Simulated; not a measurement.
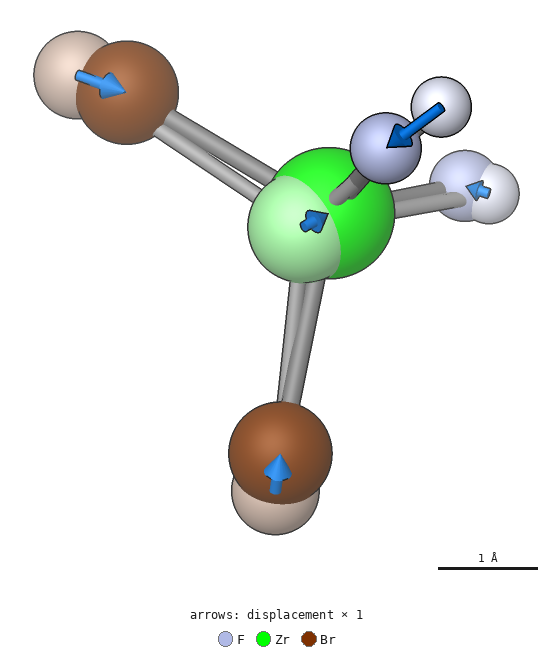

A relaxation of ZrBr2F2 (coarse preliminary run). The starting structure is drawn faded, the final one solid; blue arrows show the displacements, at their true length. The two geometries are superimposed by the best rigid fit.

A ball-and-stick model, seen at a tilt.

The start comes from a force field.

Method: RKS PBE-D4/def2-SVP. (force threshold 0.03 eV/Å; at most 200 steps)

> What did the optimiser do to the structure, and how much energy did it gain?

The largest move after the best rigid fit is that of an F atom, 0.77 Å. Largest moves by element: F 0.77 Å, Br 0.60 Å, Zr 0.35 Å. Among the contacts that change: F–Zr 2.598 → 1.898 Å, Br–Zr 3.007 → 2.497 Å, F–Zr 2.366 → 1.898 Å, Br–Zr 2.713 → 2.498 Å. Bond angles that change, for instance: F–Zr–F 85.1° → 108.8°, F–Zr–Br 126.7° → 109.6°, F–Zr–Br 99.3° → 109.6°. The energy falls by 138.3 kcal/mol in 6 geometry steps. The largest force component goes from 3.9 to 0.023 eV/Å.

Cost: a run of the calculation behind this (5 atoms in its input) took 48 s on 4 threads of Intel Xeon at 2.5 GHz. The command was `dft run in.yaml --threads 4 --pin off --events-out ev --progress --plain --max-ram 10444MiB`. The host was shared, and the program was a development build.
